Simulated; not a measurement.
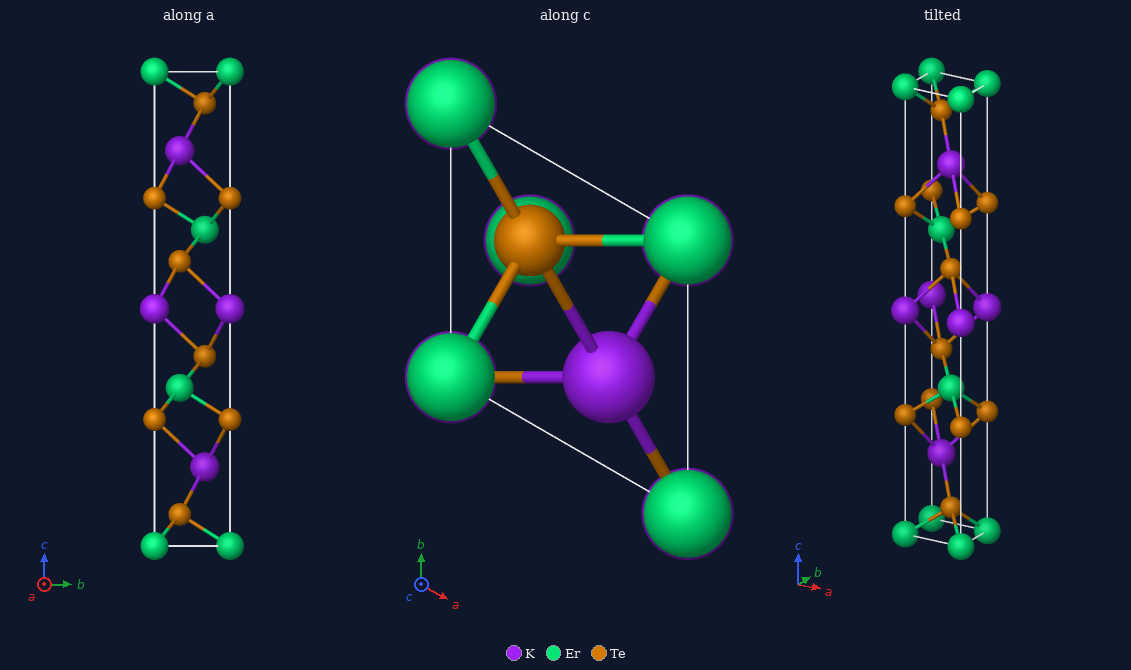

View along the a axis, along the c axis and slightly off an axis, drawn as a ball-and-stick model. The edges of the conventional unit cell are marked.

Sticks mark Er–Te up to 3.80 Å, K–Te up to 4.43 Å (cut-off distances).

Q: Work out the formula from the picture.

A: KErTe₂. The cell holds 3 K, 3 Er, 6 Te, counting shared atoms by their share.

Q: Name the lattice type.

A: Rhombohedral (trigonal R) lattice; the crystal system is trigonal.

Q: State the space group and its number.

A: R-3m (No. 166), with K on 3b, Er on 3a and Te on 6c.

Q: Give the prototype.

A: Α-NaFeO₂ type.

Q: Is the bonded network molecular, chain-like, layered or three-dimensional?

A: With all bonds counted the structure is a three-dimensional framework. Leaving out the bonds to K, what remains is ErTe2 layers parallel to (001).

The model was built from a structure type known for this compound. Earlier steps of the study, as a rule a relaxation of our own, may have changed the cell and positions, so they can lie some per cent off the listed ones. A calculation with the program used it as input.

Time and hardware: the run behind this (4 atoms in its input, 2 SCF iterations) took 3.4 min of wall time on 4 threads of Arm Neoverse V2, with a peak memory of 5.3 GiB. The host was shared, so the time is rough. The program was a development build.
